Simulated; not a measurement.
A series of calculations on AlH$_{2}$Cl

**1. Relaxation**

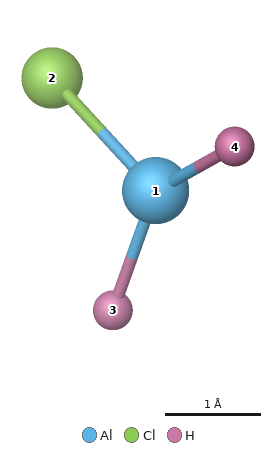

Starting structure of AlH2Cl. The picture is a ball-and-stick view, seen from a free direction.

The run was meant to prepare an end point of a later path (reaction) calculation, from a guessed geometry; whether the relaxed structure still is that end point isn't judged here.

All numbers below come from RKS B3LYP-D4/def2-mTZVP.

Input
```yaml
crystal:
  periodic: [false, false, false]
  atoms:
    - { symbol: Al, position_ang: [0.296143, 0.0, 0.024075] }
    - { symbol: Cl, position_ang: [1.088835, 0.0, 2.055659] }
    - { symbol: H, position_ang: [1.75843, 0.0, -0.479033] }
    - { symbol: H, position_ang: [-1.196408, 0.0, -0.4765] }
basis:
  gaussian: { orbitals: def2-mTZVP }
hamiltonian:
  xc: b3lyp
  dispersion: d4
relax:
  f_tol: 0.03
  max_steps: 50
```

Command:
```bash
dft run input.yaml --threads 1 --pin off --max-ram 2048MiB --backend cpu --events-out ev --progress --plain --runs-dir out
```

Q: Predict the outcome.

A: H3 moves most after the best rigid fit: 0.36 Å. By element the largest moves are H 0.36 Å, Cl 0.30 Å, Al 0.19 Å. Near-neighbour distances that change, for instance: Al1–Cl2 2.181 → 2.114 Å, Al1–H3 1.546 → 1.571 Å. Bond angles that change, for instance: Cl2–Al1–H3 87.7° → 117.5°, H3–Al1–H4 142.5° → 125.3°, Cl2–Al1–H4 129.9° → 117.2°. Over 4 geometry steps the energy falls by 11.2 kcal/mol. The largest force component goes from 1.3 to 0.013 eV/Å. Cost: 3.2 s on 1 thread of Intel(R) Xeon(R) 6975P-C (Granite Rapids), on a shared host, peak memory 0.12 GiB.

Final geometry:

```xyz
4

Al    0.4590    0.0000    0.1160
Cl    0.8217    0.0000    2.1992
H     1.7075    0.0000   -0.8378
H    -1.0412    0.0000   -0.3532
```

The end point in the same view:

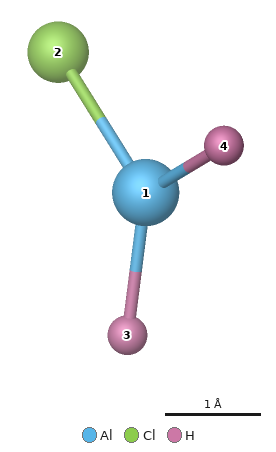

**2. Relaxation**

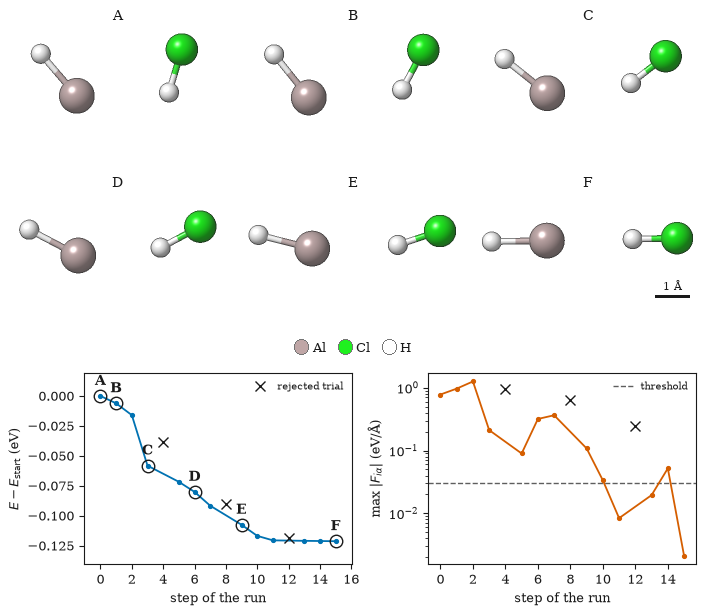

Frames of a relaxation of AlH2Cl, marked on the history of the run. A ball-and-stick model, seen face on.

The run was meant to prepare an end point of a later path (reaction) calculation, from a guessed geometry; whether the relaxed structure still is that end point isn't judged here.

The calculation used RKS B3LYP-D4/def2-mTZVP. Set-up: no spin polarisation; force threshold 0.03 eV/Å; at most 50 steps.

Q: What happens along the run?

A: Over 12 accepted moves (15 points after the start) the energy falls by 0.121 eV. Largest force component: 0.78 eV/Å at the start, 0.0021 eV/Å at the end. The line search rejected the trial steps at points 4, 8, 12 of the run, counted from 0. The forces were under the threshold at step 11 (counted from 0), but the run went on from there. The Cl atom moves most after the best rigid fit: 0.99 Å. Largest moves by element: Cl 0.99 Å, H 0.84 Å, Al 0.66 Å. Near-neighbour distances that change, for instance: Al–Cl 3.438 → 3.895 Å, Cl–H 1.343 → 1.326 Å, Al–H 1.655 → 1.648 Å. From step 0 to 1: the Cl atom moves most (0.19 Å), energy −0.006 eV. From step 1 to 3: the Cl atom moves most (0.28 Å), energy −0.052 eV. From step 3 to 6: an H atom moves most (0.20 Å), energy −0.022 eV. From step 6 to 9: an H atom moves most (0.24 Å), energy −0.027 eV. From step 9 to 15: the Al atom moves most (0.23 Å), energy −0.014 eV.

```json
{"step": "0", "E − E(0), eV": "0.0000", "largest force component, eV/Å": "0.7795", "note": ""}
{"step": "1", "E − E(0), eV": "-0.0061", "largest force component, eV/Å": "0.9678", "note": ""}
{"step": "2", "E − E(0), eV": "-0.0160", "largest force component, eV/Å": "1.2586", "note": ""}
{"step": "3", "E − E(0), eV": "-0.0581", "largest force component, eV/Å": "0.2117", "note": ""}
{"step": "4", "E − E(0), eV": "-0.0387", "largest force component, eV/Å": "0.9649", "note": "rejected"}
{"step": "5", "E − E(0), eV": "-0.0717", "largest force component, eV/Å": "0.0898", "note": ""}
{"step": "6", "E − E(0), eV": "-0.0801", "largest force component, eV/Å": "0.3184", "note": ""}
{"step": "7", "E − E(0), eV": "-0.0916", "largest force component, eV/Å": "0.3648", "note": ""}
{"step": "8", "E − E(0), eV": "-0.0903", "largest force component, eV/Å": "0.6334", "note": "rejected"}
{"step": "9", "E − E(0), eV": "-0.1075", "largest force component, eV/Å": "0.1082", "note": ""}
{"step": "10", "E − E(0), eV": "-0.1168", "largest force component, eV/Å": "0.0336", "note": ""}
{"step": "11", "E − E(0), eV": "-0.1205", "largest force component, eV/Å": "0.0084", "note": ""}
{"step": "12", "E − E(0), eV": "-0.1186", "largest force component, eV/Å": "0.2421", "note": "rejected"}
{"step": "13", "E − E(0), eV": "-0.1209", "largest force component, eV/Å": "0.0195", "note": ""}
{"step": "14", "E − E(0), eV": "-0.1211", "largest force component, eV/Å": "0.0520", "note": ""}
{"step": "15", "E − E(0), eV": "-0.1213", "largest force component, eV/Å": "0.0021", "note": ""}
```

Limits of the set-up: the start holds two separate molecules, 2.8 Å apart at their closest, whose relative position is a soft coordinate.

**3. Path**

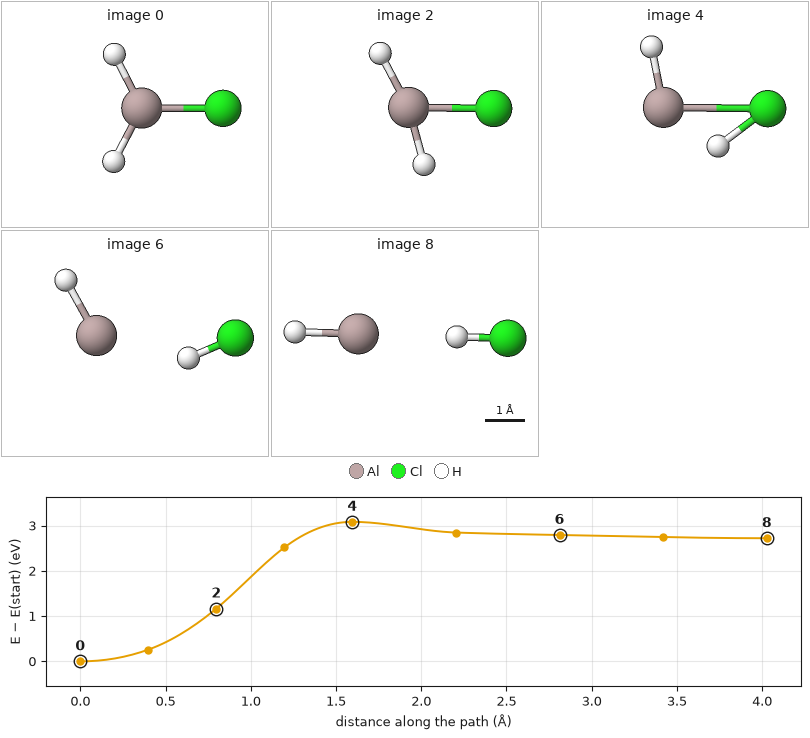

A nudged-elastic-band calculation for AlH$_{2}$Cl. Images are numbered from 0 (start) to 8 (end). The picture is a ball-and-stick view, seen at a tilt.

Computed with RKS B3LYP-D4/def2-mTZVP.

Input
```yaml
crystal:
  periodic: [false, false, false]
  atoms:
    - { symbol: Al, position_ang: [0.458926, 0.0, 0.11604] }
    - { symbol: Cl, position_ang: [0.822058, 0.0, 2.199106] }
    - { symbol: H, position_ang: [1.707309, 0.0, -0.838071] }
    - { symbol: H, position_ang: [-1.041292, 0.0, -0.352875] }
basis:
  gaussian: { orbitals: def2-mTZVP }
hamiltonian:
  xc: b3lyp
  dispersion: d4
neb:
  order_check: false
  images: 7
  f_tol: 0.05
  max_iterations: 60
  final_atoms:
    - { symbol: Al, position_ang: [-0.44839785, -4.218e-05, -0.47719519] }
    - { symbol: Cl, position_ang: [2.57682778, 1.074e-05, 1.97594431] }
    - { symbol: H, position_ang: [1.54821475, 1.574e-05, 1.13954733] }
    - { symbol: H, position_ang: [-1.72964368, 1.57e-05, -1.51409645] }
  initial_path:
    images:
      - { positions_ang: [[0.458926, 0.0, 0.11604], [0.822058, 0.0, 2.199106], [1.707309, 0.0, -0.838071], [-1.041292, 0.0, -0.352875]] }
      - { positions_ang: [[0.34408802, 0.0, 0.08721485], [1.00170067, 0.0, 2.11922991], [1.72033349, 0.0, -0.62328642], [-1.11912118, 0.0, -0.45895834]] }
      - { positions_ang: [[0.22925003, 0.0, 0.0583897], [1.18134334, 0.0, 2.03935383], [1.73335798, 0.0, -0.40850184], [-1.19695036, 0.0, -0.56504168]] }
      - { positions_ang: [[0.11441205, 0.0, 0.02956455], [1.36098601, 0.0, 1.95947774], [1.74638247, 0.0, -0.19371726], [-1.27477953, 0.0, -0.67112503]] }
      - { positions_ang: [[-0.00042593, 0.0, 0.0007394], [1.54062868, 0.0, 1.87960165], [1.75940696, 0.0, 0.02106732], [-1.35260871, 0.0, -0.77720837]] }
      - { positions_ang: [[-0.11241891, -1.055e-05, -0.11874425], [1.79967845, 2.69e-06, 1.90368732], [1.70660891, 3.93e-06, 0.30068732], [-1.44686745, 3.92e-06, -0.96143039]] }
      - { positions_ang: [[-0.22441189, -2.109e-05, -0.2382279], [2.05872823, 5.37e-06, 1.92777298], [1.65381086, 7.87e-06, 0.58030732], [-1.5411262, 7.85e-06, -1.14565241]] }
      - { positions_ang: [[-0.33640487, -3.164e-05, -0.35771155], [2.317778, 8.06e-06, 1.95185865], [1.6010128, 1.18e-05, 0.85992733], [-1.63538494, 1.177e-05, -1.32987443]] }
      - { positions_ang: [[-0.44839785, -4.218e-05, -0.47719519], [2.57682778, 1.074e-05, 1.97594431], [1.54821475, 1.574e-05, 1.13954733], [-1.72964368, 1.57e-05, -1.51409645]] }
```

Command:
```bash
dft run input.yaml --threads 1 --pin off --max-ram 2048MiB --backend cpu --events-out ev --progress --plain --runs-dir out
```

Read off the barrier and say what moves.

Breaking: Al–Cl (2.11 → 3.89 Å), Al–H (1.57 → 2.57 Å). Forming: Cl–H (3.16 → 1.33 Å). The highest point, image 4, lies 3.08 eV above the start and 0.36 eV above the end; the end is at +2.72 eV relative to the start. The band converged in 15 iterations. The largest component of the band force went from 2.8 to 0.042 eV/Å. The climbing image converged on the top of the path. Its vibrational analysis gives one imaginary mode (792i cm⁻¹), as a transition state must have.
